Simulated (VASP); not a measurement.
Y2C (slab)

```
CELL_PARAMETERS angstrom
3.53277 0.00000 0.00000
-1.76638 3.05947 0.00000
0.00000 0.00000 30.00000
ATOMIC_POSITIONS crystal
Y 0.33333 0.66667 0.54484
Y 0.66667 0.33333 0.45516
C 0.00000 0.00000 0.50000
```

These are results of Kohn-Sham DFT of a periodic cell, PBE with D3(BJ), VASP PAW PBE potentials, recommended in VASP 6.6.1, not measurements.

In a PAW calculation such maps are meaningful between the atoms, not at the nuclei.

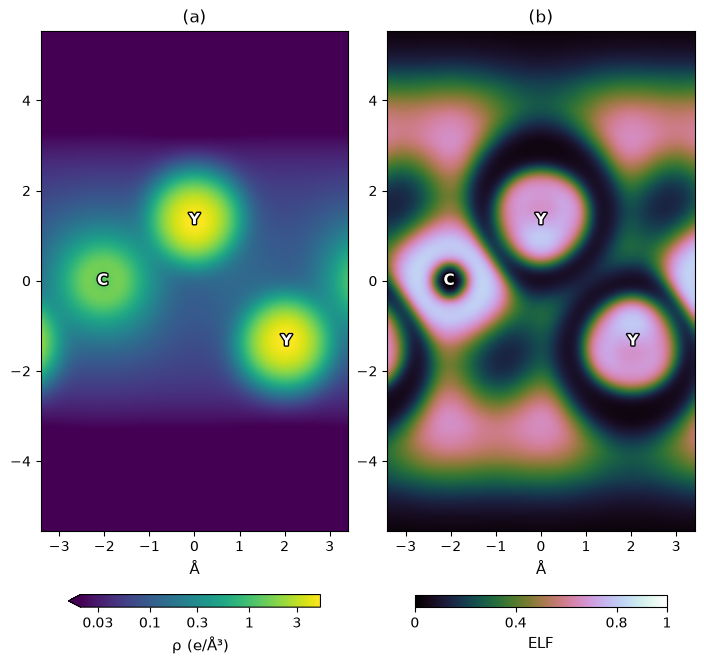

Figure 1. (a) valence charge density (pseudo); (b) electron localisation function on the (110) plane of the calculation cell, a cut from vacuum to vacuum.

Q: What do the fields say about this system?

A: Atoms in the plane: Y and C. Y–C (2.44 Å): ρ is about 0.37 e/Å³ halfway; the ELF peaks at about 0.80 in the valence shell of C, 0.7 Å from its nucleus, and is about 0.20 at the midpoint: no shared electron pair shows on this line. The density dies away to nearly zero in the vacuum. The features right at Y lie inside the PAW spheres, where the map follows smoothed inner orbitals and isn't to be read closely.

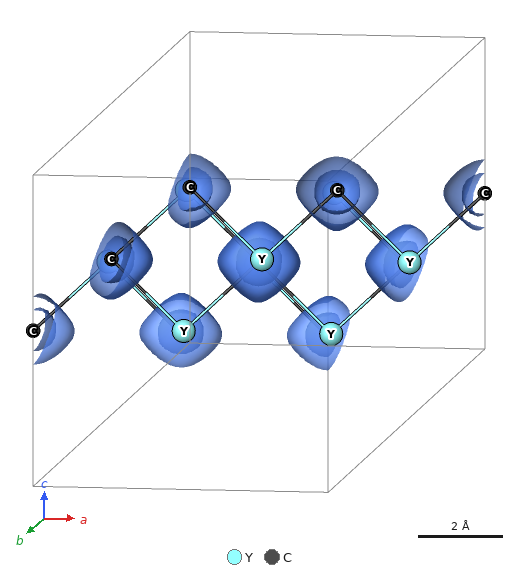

Figure 2. Isosurface of the electron localisation function at 0.75 (blue), seen at an oblique angle. Core shells and regions of very low density are left out. Sticks mark near contacts.

Q: What do the ELF domains correspond to?

A: The ELF exceeds this value in one region wrapped around C (its valence shell), counted in one cell of 3 atoms. Counts are for one cell; the picture repeats the cell along the surface.

The PBE+D3(BJ) single point behind this (3 atoms in its input) took 11 min (wall time) on one MPI rank of Intel Xeon Platinum 8488C (Sapphire Rapids). Command: `mpirun -np 1 vasp_std > vasp.out`. The host was shared with other jobs.
